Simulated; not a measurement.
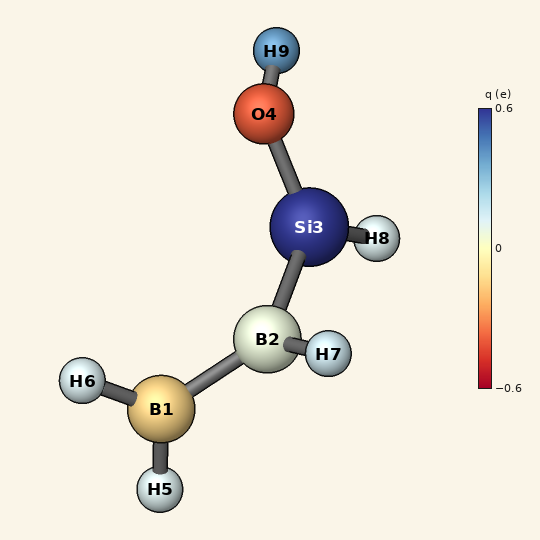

Atoms are coloured by their Mulliken charges. Charge +1, singlet. The computed structure is the end point of a PBE0-D4/def2-TZVP optimisation. No frequency run is at hand to confirm it as a minimum. Method: RKS PBE0-D4/def2-TZVP.

List the Mulliken charges.

| atom | value (e) |
| --- | --- |
| B1 | −0.14 |
| B2 | 0.06 |
| Si3 | 0.59 |
| O4 | −0.38 |
| H5 | 0.11 |
| H6 | 0.11 |
| H7 | 0.15 |
| H8 | 0.11 |
| H9 | 0.39 |

Mulliken values depend strongly on the basis set and can even reverse the polarity of a bond.

The PBE0-D4/def2-TZVP run behind this (9 atoms in its input) needed 29 s (wall time) on 2 threads of Arm Neoverse V1. The host was shared, so the time is rough. The program was a development build.
